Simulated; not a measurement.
FGaH₃NO···H₂

The calculation's input:

```
crystal:
  periodic: [false, false, false]
  atoms:
    - { symbol: Ga, position_ang: [0.0, 0.0, 0.0] }
    - { symbol: H, position_ang: [0.0, 0.0, 1.92] }
    - { symbol: O, position_ang: [1.5501, 0.0, -0.895] }
    - { symbol: H, position_ang: [1.85, -0.9519, -1.0499] }
    - { symbol: "N", position_ang: [-1.6714, 0.0, -0.965] }
    - { symbol: H, position_ang: [-2.3403, -0.8164, -0.8664] }
    - { symbol: H, position_ang: [-1.9204, 0.8164, -1.5936] }
    - { symbol: F, position_ang: [-0.2501, 1.8814, 0.6306] }
    - { symbol: H, position_ang: [-0.134, 1.0079, 1.7717] }
basis:
  gaussian: { orbitals: def2-SVP }
hamiltonian:
  xc: pbe0
  dispersion: d4
relax:
  f_tol: 0.15
  max_steps: 25
  restrain:
    - { distance: [0, 7], at: 1.7, k: 30.0 }
    - { distance: [8, 1], at: 0.66, k: 30.0 }
    - { distance: [0, 1], at: 2.77, k: 30.0 }
    - { distance: [8, 7], at: 2.12, k: 30.0 }
output:
  orbitals: {}
```

Run with:

```sh
dft run input.yaml --threads 2 --pin off --max-ram 3072MiB --backend cpu --events-out ev --progress --plain --runs-dir out
```

The fields are those of the run's last geometry, not of the input's.

Not at a stationary point (largest force 1.8 eV/Å).

Computed with RKS PBE0-D4/def2-SVP.

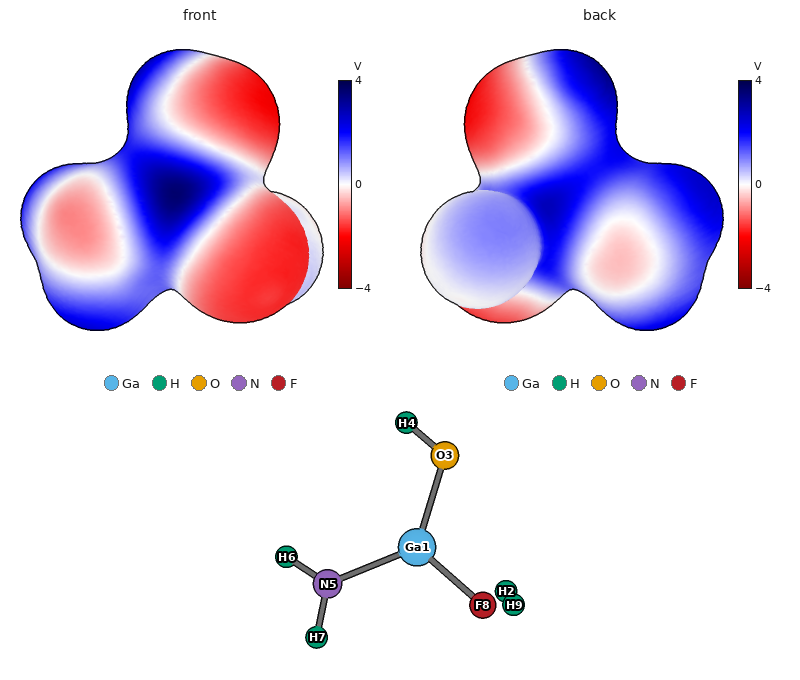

Figure 1. The electrostatic potential painted on the density surface at 0.004 e/bohr³, seen from the front and from behind; red is negative and blue positive. The bare structure is drawn below in the same view.

Where is the surface potential most negative and most positive?

Answer. The most negative region (about −2.0 V, or −46 kcal/mol for a unit charge) lies over O3, the most positive (about +3.3 V, or +76 kcal/mol for a unit charge) over Ga1. O3 is a likely acceptor of a hydrogen bond.

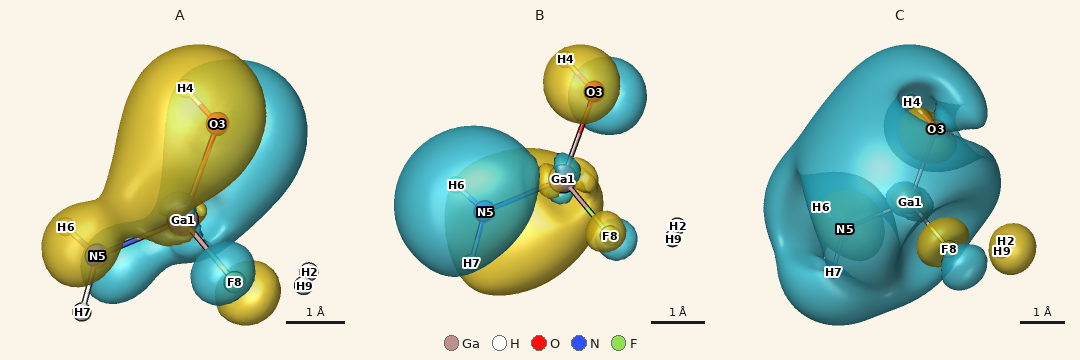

Figure 2. Three frontier orbitals at ±0.06 Å⁻³ᐟ² (yellow and cyan are the two phases), in no order.

Which picture is the HOMO−1, the HOMO and the LUMO?

Answer. A is the HOMO−1 (−8.95 eV). Its weight (Hirshfeld) is mainly on O3 (about 75 %) and Ga1 (about 10 %); largely a lone pair of O3. B is the HOMO (−7.58 eV). It lies mainly on N5 (about 70 %), Ga1 (about 10 %) and O3 (about 5 %); largely a lone pair of N5. C is the LUMO (−0.30 eV). By Hirshfeld shares it lies mainly on Ga1 (about 45 %), O3 (about 15 %), N5 (about 10 %), H4 (about 10 %), F8 (about 5 %) and H6 (about 5 %).

What is the HOMO–LUMO gap?

Answer. 7.28 eV between the orbital energies.

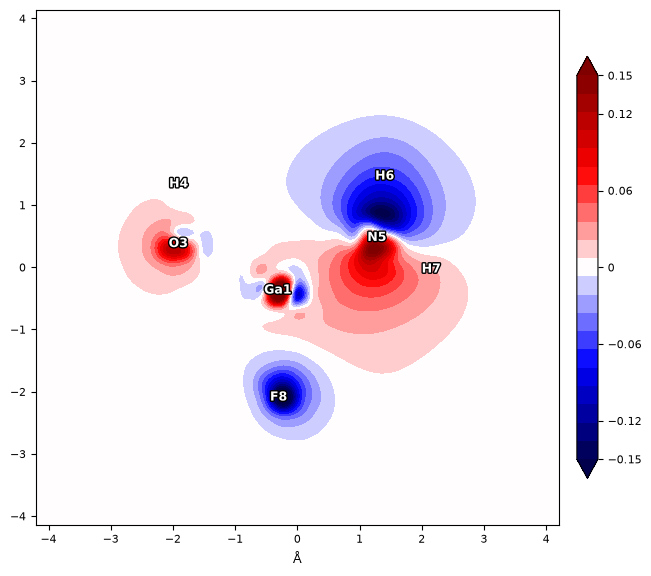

Figure 3. One frontier orbital on the plane of atoms Ga1, N5 and H7 (values in Å⁻³ᐟ²; the overall sign is arbitrary).

Which orbital is it: HOMO or LUMO?

Answer. The HOMO, at −7.58 eV. Its weight (Hirshfeld) is mainly on N5 (about 70 %), Ga1 (about 10 %) and O3 (about 5 %); largely a lone pair of N5.

Run time: the PBE0-D4/def2-SVP relaxation behind this (9 atoms in its input) needed 68 s of wall time on 2 threads of Intel Xeon at 2.5 GHz (Skylake/Cascade Lake), with a peak memory of 0.23 GiB. The host was shared, and the program was a development build.
